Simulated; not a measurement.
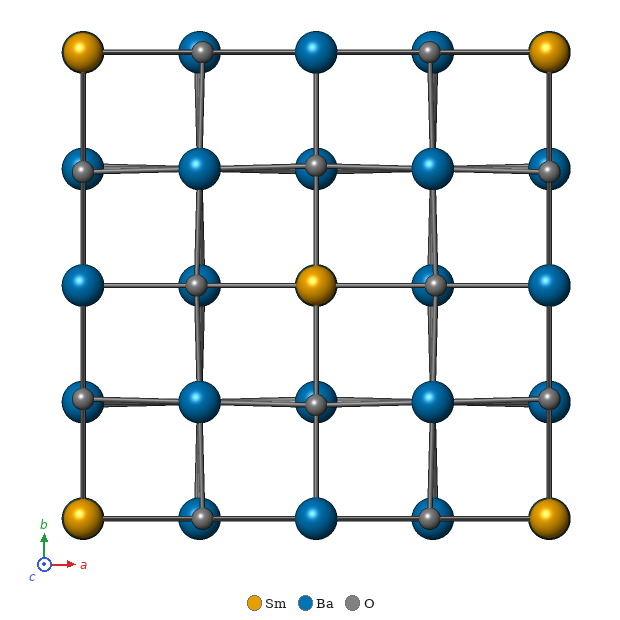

Ball-and-stick model, viewed along the c axis. One conventional unit cell is outlined, and atoms on its boundary appear in each equivalent place.

Cell dimensions are a = 11.02 Å, b = 11.02 Å, c = 11.02 Å, α = 90.00°, β = 90.00°, γ = 90.00°.

The composition is Ba7SmO8.

Question: What kind of lattice is this?

Answer: Face-centred cubic.

Question: What is the coordination of Ba?

Answer: Each Ba has six O in an octahedral arrangement at about 2.7 to 2.8 Å.

Question: What extended units do the bonds make?

Answer: With all bonds counted the structure is a three-dimensional framework. Leaving out the bonds to Ba, what remains is separate SmO6 groups.

Where the cell comes from: a known structure type with a point defect put in. No relaxation was applied. A calculation with the program used it as input.

The run behind this (16 atoms in its input) took 5.2 min of wall time on 2 threads of Arm Neoverse V1, with a peak memory of 1.6 GiB. The host was shared, and the program was a development build.
